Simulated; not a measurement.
**Run report: Ta16Ti, geometry relaxation (part 1 of 3)**

System: Ta16Ti (slab, 17 atoms in the cell).
Method: DFT PBE-D3(BJ), scalar-relativistic, plane waves, PAW, PAW set soft_1, no spin polarisation.

The input holds or restrains some coordinates. It belongs to a series of runs on one base structure; here: end point A relaxed.

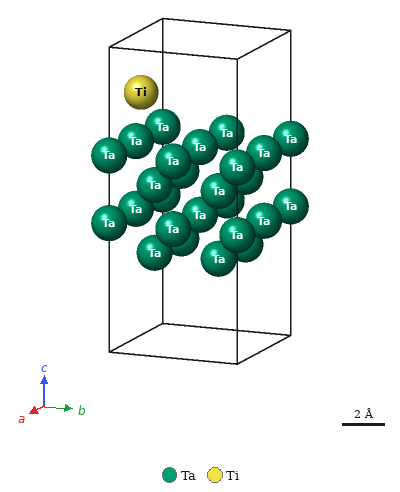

*The structure as given in the input (spheres-only view of the cell of the calculation, with the vacuum cut short, seen slightly off an axis). An atom can appear more than once, as a periodic image.*

**Input file**
```yaml
crystal:
  lattice:
    - [6.62, 0.0, 0.0]
    - [0.0, 6.62, 0.0]
    - [0.0, 0.0, 17.965]
  atoms:
    - { symbol: Ta, position: [0.25, 0.25, 0.0556638] }
    - { symbol: Ta, position: [0.75, 0.25, 0.0556638] }
    - { symbol: Ta, position: [0.25, 0.75, 0.0556638] }
    - { symbol: Ta, position: [0.75, 0.75, 0.0556638] }
    - { symbol: Ta, position: [0.0, 0.0, 0.1477874] }
    - { symbol: Ta, position: [0.5, 0.0, 0.1477874] }
    - { symbol: Ta, position: [0.0, 0.5, 0.1477874] }
    - { symbol: Ta, position: [0.5, 0.5, 0.1477874] }
    - { symbol: Ta, position: [0.25, 0.25, 0.2399109] }
    - { symbol: Ta, position: [0.75, 0.25, 0.2399109] }
    - { symbol: Ta, position: [0.25, 0.75, 0.2399109] }
    - { symbol: Ta, position: [0.75, 0.75, 0.2399109] }
    - { symbol: Ta, position: [0.0, 0.0, 0.3320345] }
    - { symbol: Ta, position: [0.5, 0.0, 0.3320345] }
    - { symbol: Ta, position: [0.0, 0.5, 0.3320345] }
    - { symbol: Ta, position: [0.5, 0.5, 0.3320345] }
    - { symbol: Ti, position: [0.8311235, 0.1787433, 0.4967993] }
basis:
  ecutwfc: 420.0
kpoints:
  mp_grid: { grid: [3, 3, 1] }
hamiltonian:
  xc: pbe
  dispersion: d3bj
  pseudopotentials: { kind: paw, paw: { folder: soft_1 } }
scf:
  occupations: { method: gaussian, width: 0.05 }
  lower_state_search: "off"
relax:
  f_tol: 0.03
  max_steps: 60
  adjacent_minimum: "off"
  constraints: [{ sites: [0, 1, 2, 3] }]
```

Hardware: 4 threads of Arm Neoverse V2, 24 GiB of memory available, shared host.

Command:
```bash
dft run input.yaml --threads 4 --pin off --max-ram 10240MiB --backend cpu --events-out ev --progress --plain --runs-dir out
```

**The program's output**
```
Engine: dft, aarch64-unknown-linux-gnu
Pseudopotentials: kind: paw
Pseudopotential: Ta, paw, valence charge 13, recommended cutoff 420 eV (normal), [file]
Pseudopotential: Ti, paw, valence charge 12, recommended cutoff 420 eV (normal), [file]
Functional definition: PBE
  parameter kappa = 0.804
  parameter beta = 0.06672455060314922
  exchange = pbe_x(kappa = kappa, mu = beta*pi^2/3)
  correlation = pbe_c(beta = beta)
Crystal: 17 atoms, lattice volume = 787.305 Å³
Basis set: ecut = 420 eV, 15325 PW (Γ), exchange–correlation on 90×90×250 points (8 copies of the dense FFT grid, shifted against one another)
Bands: 132, of which v1, the nominal top of the filled ones, is band 110 counted from 1 (109 counted from 0)
Symmetry: 1 space group operations
Space group: P1 (ITA 1), of the structure as read, at distance tolerance 9.2e-5 Å
k-points: 5 of 9 (time reversal used)
Non-local potential: Ta, projectors of the file, l = 0: 3, l = 1: 2, l = 2: 2, l = 3: 1
Non-local potential: Ti, projectors of the file, l = 0: 3, l = 1: 2, l = 2: 3, l = 3: 1
PAW form: soft (Blöchl's): semilocal exchange-correlation on the pseudo side does not see the compensation charge
PAW one-centre angular grid: Ta, 590 points (default); XC on 64 Gauss nodes
PAW one-centre angular grid: Ti, 590 points (default); XC on 64 Gauss nodes
Initial density: superposition of atomic densities (neutral atoms: chi_scale 0, normalization atom)
Initial wavefunctions: pseudopotential atomic-orbital guess
Functional: x = pbe(κ = 0.804, μ = 0.2195149727645171), c = pbe(β = 0.06672455060314922)
SCF iter   1: F=—  HF=-161441.856690 eV  |F-HF|=—  |Δ(HF+E_count)|=         —  Δρ=6.17e-2  dr2=3.30e2  ethr=3.10e-3  ⟨swp⟩=10.0  Hψ=3186  notcnv=0
preconditioner: auto → LDOS  [insulator: Δε(μ)=0.061 eV  Ē_g=4.131 eV  σ=0.050 eV  W_gap=0.53  n_scr=152 (ndim 8)  ℏωp=12.1 eV  f_vac=0.443  D(μ)=17.80/eV (n_scr^D=102)  ε∞_Penn≈9.6  β→1.0]
SCF iter   2: F=—  HF=-161607.221132 eV  |F-HF|=—  |Δ(HF+E_count)|=    1.65e2  Δρ=2.39e-1  dr2=3.08e3  ethr=3.10e-3  ⟨swp⟩=17.2  Hψ=6014  notcnv=0  defer=68  recentre
SCF iter   3: F=—  HF=-161432.037533 eV  |F-HF|=—  |Δ(HF+E_count)|=    1.75e2  Δρ=5.40e-2  dr2=2.01e2  ethr=3.10e-3  ⟨swp⟩=16.8  Hψ=4325  notcnv=0  defer=70
SCF iter   4: F=—  HF=-161420.821940 eV  |F-HF|=—  |Δ(HF+E_count)|=    1.12e1  Δρ=5.16e-2  dr2=8.09e1  ethr=3.10e-3  ⟨swp⟩=11.4  Hψ=2708  notcnv=0  defer=45
SCF iter   5: F=—  HF=-161420.663531 eV  |F-HF|=—  |Δ(HF+E_count)|=   1.58e-1  Δρ=3.92e-2  dr2=4.72e1  ethr=3.10e-3  ⟨swp⟩=11.4  Hψ=2340  notcnv=0  defer=60
SCF iter   6: F=—  HF=-161419.241399 eV  |F-HF|=—  |Δ(HF+E_count)|=    1.42e0  Δρ=2.15e-2  dr2=1.12e1  ethr=3.10e-3  ⟨swp⟩=7.4  Hψ=1241  notcnv=0  defer=50
SCF iter   7: F=—  HF=-161422.062047 eV  |F-HF|=—  |Δ(HF+E_count)|=    2.82e0  Δρ=9.72e-2  dr2=2.89e2  ethr=3.10e-3  ⟨swp⟩=8.2  Hψ=1897  notcnv=0  defer=44  recentre
SCF iter   8: F=—  HF=-161419.295370 eV  |F-HF|=—  |Δ(HF+E_count)|=    2.77e0  Δρ=2.26e-2  dr2=1.71e1  ethr=3.10e-3  ⟨swp⟩=6.2  Hψ=1024  notcnv=0  defer=48
SCF iter   9: F=—  HF=-161419.088015 eV  |F-HF|=—  |Δ(HF+E_count)|=   2.07e-1  Δρ=9.56e-3  dr2=2.87e0  ethr=3.10e-3  ⟨swp⟩=3.6  Hψ=828  notcnv=0  defer=45
SCF iter  10: F=—  HF=-161419.214270 eV  |F-HF|=—  |Δ(HF+E_count)|=   1.26e-1  Δρ=1.84e-2  dr2=1.15e1  ethr=1.31e-3  ⟨swp⟩=4.6  Hψ=884  notcnv=0  defer=52  recentre
SCF iter  11: F=—  HF=-161419.058683 eV  |F-HF|=—  |Δ(HF+E_count)|=   1.56e-1  Δρ=2.14e-3  dr2=5.69e-2  ethr=1.31e-3  ⟨swp⟩=4.2  Hψ=828  notcnv=0  defer=45
SCF iter  12: F=—  HF=-161419.070273 eV  |F-HF|=—  |Δ(HF+E_count)|=   1.16e-2  Δρ=3.38e-3  dr2=9.42e-2  ethr=2.59e-5  ⟨swp⟩=5.0  Hψ=1272  notcnv=0  defer=47
SCF iter  13: F=—  HF=-161419.065249 eV  |F-HF|=—  |Δ(HF+E_count)|=   5.02e-3  Δρ=1.47e-3  dr2=3.35e-2  ethr=2.59e-5  ⟨swp⟩=2.2  Hψ=1031  notcnv=0  defer=47
SCF iter  14: F=—  HF=-161419.064115 eV  |F-HF|=—  |Δ(HF+E_count)|=   1.13e-3  Δρ=1.40e-3  dr2=5.01e-2  ethr=1.52e-5  ⟨swp⟩=3.2  Hψ=655  notcnv=0  defer=47
SCF iter  15: F=—  HF=-161419.064139 eV  |F-HF|=—  |Δ(HF+E_count)|=   2.37e-5  Δρ=1.08e-3  dr2=1.69e-2  ethr=1.52e-5  ⟨swp⟩=2.0  Hψ=673  notcnv=0  defer=43
SCF iter  16: F=—  HF=-161419.062974 eV  |F-HF|=—  |Δ(HF+E_count)|=   1.17e-3  Δρ=1.72e-4  dr2=2.18e-4  ethr=7.66e-6  ⟨swp⟩=1.6  Hψ=651  notcnv=0  defer=43
SCF iter  17: F=—  HF=-161419.063000 eV  |F-HF|=—  |Δ(HF+E_count)|=   2.59e-5  Δρ=2.26e-4  dr2=9.96e-4  ethr=9.89e-8  ⟨swp⟩=5.4  Hψ=1227  notcnv=0  defer=43
SCF iter  18: F=—  HF=-161419.062979 eV  |F-HF|=—  |Δ(HF+E_count)|=   2.08e-5  Δρ=7.51e-5  dr2=1.13e-4  ethr=9.89e-8  ⟨swp⟩=2.8  Hψ=1075  notcnv=0  defer=43
SCF iter  19: F=—  HF=-161419.062982 eV  |F-HF|=—  |Δ(HF+E_count)|=   3.39e-6  Δρ=4.08e-5  dr2=3.13e-5  ethr=5.13e-8  ⟨swp⟩=3.6  Hψ=721  notcnv=0  defer=43
SCF iter  20: F=-161419.062977 eV  HF=-161419.062982 eV  |F-HF|=5.15e-6  |Δ(HF+E_count)|=   4.39e-7  Δρ=2.35e-5  dr2=7.86e-6  ethr=1.02e-8  ⟨swp⟩=7.0  Hψ=1981  notcnv=0
WARN: dispersion: an atom stands within reach of a switch of its C6 between two reference coordination numbers of its element: through that C6 alone, e_disp changes by 0.025 eV or more while the distances to its neighbours run over a stretch of 0.05 Å that contains this geometry (sites counted from 0 in the run's list of atoms or, in a supercell that it derives, in that cell's: here a list of 17) — site 16 (Ti): coordination number 0.819 (about 0.71 to 0.93 with every neighbour 0.05 Å farther or nearer), switch near 0.915 between the references 0.000 (weight 0.80) and 1.830 (weight 0.20), e_disp changing by some 0.11 eV. This is how the published method behaves, and the energy and the forces stay consistent. Where you compare this geometry's total energy with another's, compare their components.e_disp too, and, where the geometries are yours to choose, keep both on one side of the switch, which a site's coordination number tells: a relaxation that ends in reach of it can search the other side under relax.adjacent_minimum: search, except where no move that the cell, the constraints and the symmetry allow carries the atom there
SCF 1 converged in 20 iterations: F = -161419.062977 eV  dr2 = 7.86e-6
  greatest PAW one-centre occupation: 0.999 electrons in one spin orbital (limit 2), on the Ta atom at site 9 (counted from 0), in its partial waves of l = 0
relax step   1: F+E_penalty+E_count = -161419.06297685 eV  Δ(F+E_penalty+E_count) = +0.000e0 eV  max|allowed force component| = 1.398e0 eV/Å  Δτ_max = 0.0000 Å  (20 SCF iters, dr2 threshold 2.25e-5 eV, accepted)
Initial density: handed on by an earlier stage of this run
Initial wavefunctions: those handed on with the density
SCF iter   1: F=—  HF=-161419.542140 eV  |F-HF|=—  |Δ(HF+E_count)|=         —  Δρ=2.06e-2  dr2=1.63e1  ethr=3.10e-3  ⟨swp⟩=6.6  Hψ=1590  notcnv=0  defer=41
preconditioner: auto → LDOS  [metal: Δε(μ)=0.015 eV  Ē_g=3.043 eV  σ=0.050 eV  W_gap=0.17  n_scr=152 (ndim 8)  ℏωp=12.1 eV  f_vac=0.453  D(μ)=35.92/eV (n_scr^D=308)  β→1.0]
SCF iter   2: F=—  HF=-161419.459161 eV  |F-HF|=—  |Δ(HF+E_count)|=   8.30e-2  Δρ=1.46e-2  dr2=3.59e0  ethr=3.10e-3  ⟨swp⟩=2.6  Hψ=806  notcnv=0  defer=42
SCF iter   3: F=—  HF=-161419.420425 eV  |F-HF|=—  |Δ(HF+E_count)|=   3.87e-2  Δρ=9.71e-3  dr2=3.50e0  ethr=1.63e-3  ⟨swp⟩=2.2  Hψ=678  notcnv=0  defer=42
SCF iter   4: F=—  HF=-161419.399938 eV  |F-HF|=—  |Δ(HF+E_count)|=   2.05e-2  Δρ=1.77e-3  dr2=6.58e-2  ethr=1.59e-3  ⟨swp⟩=2.0  Hψ=634  notcnv=0  defer=42
SCF iter   5: F=—  HF=-161419.401521 eV  |F-HF|=—  |Δ(HF+E_count)|=   1.58e-3  Δρ=1.42e-3  dr2=1.54e-2  ethr=2.99e-5  ⟨swp⟩=3.4  Hψ=913  notcnv=0  defer=43
SCF iter   6: F=—  HF=-161419.401319 eV  |F-HF|=—  |Δ(HF+E_count)|=   2.03e-4  Δρ=6.88e-4  dr2=5.21e-3  ethr=7.02e-6  ⟨swp⟩=2.6  Hψ=1160  notcnv=0  defer=43
SCF iter   7: F=—  HF=-161419.401620 eV  |F-HF|=—  |Δ(HF+E_count)|=   3.02e-4  Δρ=3.69e-4  dr2=1.96e-3  ethr=2.37e-6  ⟨swp⟩=2.0  Hψ=660  notcnv=0  defer=42
SCF iter   8: F=—  HF=-161419.401738 eV  |F-HF|=—  |Δ(HF+E_count)|=   1.17e-4  Δρ=1.20e-4  dr2=1.78e-4  ethr=8.93e-7  ⟨swp⟩=2.4  Hψ=712  notcnv=0  defer=42
[...]
WARN: dispersion: an atom stands within reach of a switch of its C6 between two reference coordination numbers of its element: through that C6 alone, e_disp changes by 0.025 eV or more while the distances to its neighbours run over a stretch of 0.05 Å that contains this geometry (sites counted from 0 in the run's list of atoms or, in a supercell that it derives, in that cell's: here a list of 17) — site 16 (Ti): coordination number 1.001 (about 0.87 to 1.13 with every neighbour 0.05 Å farther or nearer), switch near 0.915 between the references 1.830 (weight 0.78) and 0.000 (weight 0.22), e_disp changing by some 0.14 eV. This is how the published method behaves, and the energy and the forces stay consistent. Where you compare this geometry's total energy with another's, compare their components.e_disp too, and, where the geometries are yours to choose, keep both on one side of the switch, which a site's coordination number tells: a relaxation that ends in reach of it can search the other side under relax.adjacent_minimum: search, except where no move that the cell, the constraints and the symmetry allow carries the atom there
  greatest PAW one-centre occupation: 0.999 electrons in one spin orbital (limit 2), on the Ta atom at site 7 (counted from 0), in its partial waves of l = 0
relax step   2: F+E_penalty+E_count = -161419.40173265 eV  Δ(F+E_penalty+E_count) = -3.388e-1 eV  max|allowed force component| = 1.064e0 eV/Å  Δτ_max = 0.1948 Å  (9 SCF iters, dr2 threshold 1.00e-4 eV, accepted)
preconditioner: auto → LDOS  [insulator: Δε(μ)=0.063 eV  Ē_g=3.042 eV  σ=0.050 eV  W_gap=0.51  n_scr=152 (ndim 8)  ℏωp=12.1 eV  f_vac=0.459  D(μ)=27.94/eV (n_scr^D=210)  ε∞_Penn≈16.9  β→1.0]
  greatest PAW one-centre occupation: 0.999 electrons in one spin orbital (limit 2), on the Ta atom at site 11 (counted from 0), in its partial waves of l = 0
relax step   3: F+E_penalty+E_count = -161419.83191385 eV  Δ(F+E_penalty+E_count) = -4.302e-1 eV  max|allowed force component| = 2.811e0 eV/Å  Δτ_max = 0.1950 Å  (9 SCF iters, dr2 threshold 7.07e-5 eV, accepted)
preconditioner: auto → LDOS  [metal: Δε(μ)=0.021 eV  Ē_g=2.991 eV  σ=0.050 eV  W_gap=0.23  n_scr=152 (ndim 8)  ℏωp=12.1 eV  f_vac=0.463  D(μ)=23.42/eV (n_scr^D=176)  β→1.0]
relax step   4: F+E_penalty+E_count = -161420.46586400 eV  Δ(F+E_penalty+E_count) = -6.340e-1 eV  max|allowed force component| = 3.080e0 eV/Å  Δτ_max = 0.1949 Å  (8 SCF iters, dr2 threshold 1.00e-4 eV, accepted)
preconditioner: auto → LDOS  [metal: Δε(μ)=0.039 eV  Ē_g=3.001 eV  σ=0.050 eV  W_gap=0.37  n_scr=152 (ndim 8)  ℏωp=12.1 eV  f_vac=0.467  D(μ)=26.62/eV (n_scr^D=202)  β→1.0]
relax step   5: F+E_penalty+E_count = -161421.14089855 eV  Δ(F+E_penalty+E_count) = -6.750e-1 eV  max|allowed force component| = 3.049e0 eV/Å  Δτ_max = 0.1940 Å  (7 SCF iters, dr2 threshold 1.00e-4 eV, accepted)
preconditioner: auto → LDOS  [metal: Δε(μ)=0.031 eV  Ē_g=3.028 eV  σ=0.050 eV  W_gap=0.34  n_scr=152 (ndim 8)  ℏωp=12.1 eV  f_vac=0.472  D(μ)=31.38/eV (n_scr^D=246)  β→1.0]
relax step   6: F+E_penalty+E_count = -161421.77262001 eV  Δ(F+E_penalty+E_count) = -6.317e-1 eV  max|allowed force component| = 2.839e0 eV/Å  Δτ_max = 0.1923 Å  (7 SCF iters, dr2 threshold 1.00e-4 eV, accepted)
eigensolver tolerance schedule calibrated: the retry pair's looser diagonalisation under-reported the residual by θ = 0.15 (0.28/decade); ethr = c·dr2/N_el runs at the constant in force after the calibration composes with the one it found (an armed cap, an earlier calibration), c = 1.3e-2
preconditioner: auto → LDOS  [metal: Δε(μ)=0.008 eV  Ē_g=3.069 eV  σ=0.050 eV  W_gap=0.09  n_scr=152 (ndim 8)  ℏωp=12.1 eV  f_vac=0.477  D(μ)=28.48/eV (n_scr^D=226)  β→1.0]
relax step   7: F+E_penalty+E_count = -161422.33966722 eV  Δ(F+E_penalty+E_count) = -5.670e-1 eV  max|allowed force component| = 2.369e0 eV/Å  Δτ_max = 0.1968 Å  (6 SCF iters, dr2 threshold 1.00e-4 eV, accepted)
eigensolver tolerance schedule calibrated: the retry pair's looser diagonalisation under-reported the residual by θ = 0.16 (0.20/decade); ethr = c·dr2/N_el runs at the constant in force after the calibration composes with the one it found (an armed cap, an earlier calibration), c = 2.4e-2
preconditioner: auto → LDOS  [metal: Δε(μ)=0.036 eV  Ē_g=3.118 eV  σ=0.050 eV  W_gap=0.36  n_scr=152 (ndim 8)  ℏωp=12.1 eV  f_vac=0.481  D(μ)=23.99/eV (n_scr^D=176)  β→1.0]
relax step   8: F+E_penalty+E_count = -161422.82945366 eV  Δ(F+E_penalty+E_count) = -4.898e-1 eV  max|allowed force component| = 1.888e0 eV/Å  Δτ_max = 0.1949 Å  (6 SCF iters, dr2 threshold 1.00e-4 eV, accepted)
preconditioner: auto → LDOS  [metal: Δε(μ)=0.011 eV  Ē_g=3.187 eV  σ=0.050 eV  W_gap=0.12  n_scr=152 (ndim 8)  ℏωp=12.1 eV  f_vac=0.487  D(μ)=18.31/eV (n_scr^D=110)  β→1.0]
relax step   9: F+E_penalty+E_count = -161423.22977548 eV  Δ(F+E_penalty+E_count) = -4.003e-1 eV  max|allowed force component| = 1.399e0 eV/Å  Δτ_max = 0.2000 Å  (7 SCF iters, dr2 threshold 1.00e-4 eV, accepted)
eigensolver tolerance schedule calibrated: the retry pair's looser diagonalisation under-reported the residual by θ = 0.11 (0.12/decade); ethr = c·dr2/N_el runs at the constant in force after the calibration composes with the one it found (an armed cap, an earlier calibration), c = 6.5e-2
preconditioner: auto → LDOS  [insulator: Δε(μ)=0.086 eV  Ē_g=3.205 eV  σ=0.050 eV  W_gap=0.68  n_scr=152 (ndim 8)  ℏωp=12.1 eV  f_vac=0.491  D(μ)=10.98/eV (n_scr^D=56)  ε∞_Penn≈15.3  β→1.0]
relax step  10: F+E_penalty+E_count = -161423.52492264 eV  Δ(F+E_penalty+E_count) = -2.951e-1 eV  max|allowed force component| = 5.147e-1 eV/Å  Δτ_max = 0.1964 Å  (7 SCF iters, dr2 threshold 1.00e-4 eV, accepted)
preconditioner: auto → LDOS  [metal: Δε(μ)=0.006 eV  Ē_g=3.349 eV  σ=0.050 eV  W_gap=0.07  n_scr=152 (ndim 8)  ℏωp=12.1 eV  f_vac=0.503  D(μ)=26.41/eV (n_scr^D=202)  β→1.0]
relax step  11: F+E_penalty+E_count = -161423.61716463 eV  Δ(F+E_penalty+E_count) = -9.224e-2 eV  max|allowed force component| = 4.196e-1 eV/Å  Δτ_max = 0.2000 Å  (10 SCF iters, dr2 threshold 3.58e-5 eV, accepted)
eigensolver tolerance schedule calibrated: the retry pair's looser diagonalisation under-reported the residual by θ = 0.17 (0.25/decade); ethr = c·dr2/N_el runs at the constant in force after the calibration composes with the one it found (an armed cap, an earlier calibration), c = 1.6e-2
preconditioner: auto → LDOS  [insulator: Δε(μ)=0.073 eV  Ē_g=3.252 eV  σ=0.050 eV  W_gap=0.65  n_scr=152 (ndim 8)  ℏωp=12.1 eV  f_vac=0.499  D(μ)=7.72/eV (n_scr^D=26)  ε∞_Penn≈14.9  β→1.0]
relax step  12: F+E_penalty+E_count = -161423.68810941 eV  Δ(F+E_penalty+E_count) = -7.094e-2 eV  max|allowed force component| = 3.080e-1 eV/Å  Δτ_max = 0.1485 Å  (7 SCF iters, dr2 threshold 2.38e-5 eV, accepted)
preconditioner: auto → LDOS  [insulator: Δε(μ)=0.067 eV  Ē_g=3.252 eV  σ=0.050 eV  W_gap=0.59  n_scr=152 (ndim 8)  ℏωp=12.1 eV  f_vac=0.499  D(μ)=8.45/eV (n_scr^D=38)  ε∞_Penn≈14.9  β→1.0]
relax step  13: F+E_penalty+E_count = -161423.69568621 eV  Δ(F+E_penalty+E_count) = -7.577e-3 eV  max|allowed force component| = 1.104e-1 eV/Å  Δτ_max = 0.0358 Å  (6 SCF iters, dr2 threshold 5.11e-5 eV, accepted)
preconditioner: auto → LDOS  [metal: Δε(μ)=0.056 eV  Ē_g=3.253 eV  σ=0.050 eV  W_gap=0.49  n_scr=152 (ndim 8)  ℏωp=12.1 eV  f_vac=0.499  D(μ)=8.81/eV (n_scr^D=48)  β→1.0]
relax step  14: F+E_penalty+E_count = -161423.69748484 eV  Δ(F+E_penalty+E_count) = -1.799e-3 eV  max|allowed force component| = 4.858e-3 eV/Å  Δτ_max = 0.0091 Å  (7 SCF iters, dr2 threshold 1.57e-6 eV, accepted)
preconditioner: auto → LDOS  [insulator: Δε(μ)=0.058 eV  Ē_g=3.254 eV  σ=0.050 eV  W_gap=0.50  n_scr=152 (ndim 8)  ℏωp=12.1 eV  f_vac=0.499  D(μ)=8.69/eV (n_scr^D=40)  ε∞_Penn≈14.9  β→1.0]
relax step  15: F+E_penalty+E_count = -161423.69748528 eV  Δ(F+E_penalty+E_count) = -4.364e-7 eV  max|allowed force component| = 4.884e-3 eV/Å  Δτ_max = 0.0000 Å  (4 SCF iters, accepted)
```

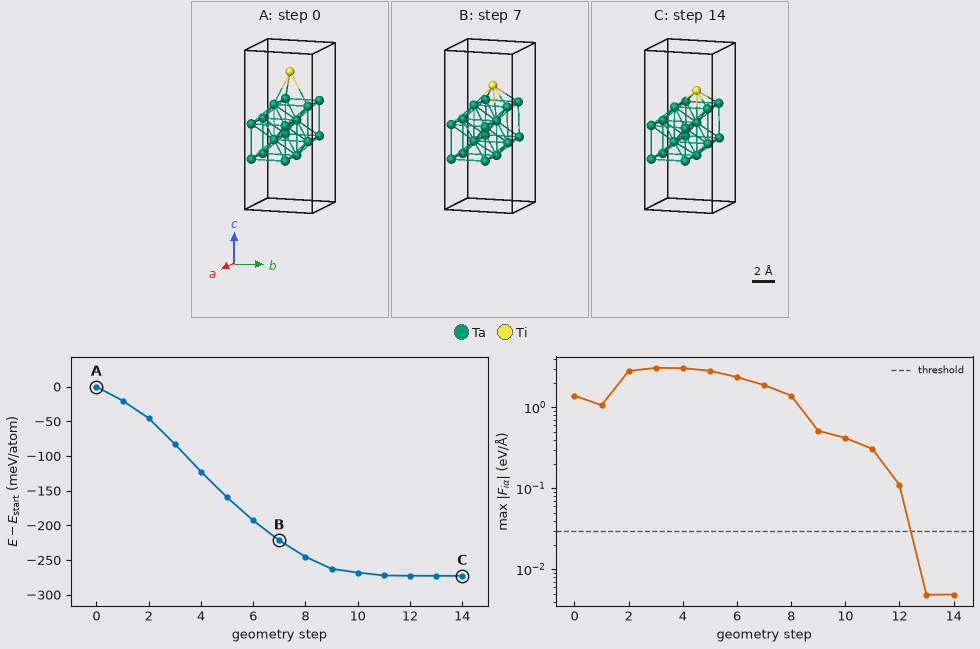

*Frames of the restrained relaxation (ball-and-stick view of the cell of the calculation, with the vacuum cut short (origin shifted), seen slightly off an axis) above the curves, on which the letters mark them (the first geometry is step 0 here and step 1 in the log).*

The PBE-D3(BJ) relaxation behind this (17 atoms in its input) needed 4.4 min of wall time on 4 threads of Arm Neoverse V2. The machine was shared with other jobs. The program was a development build.
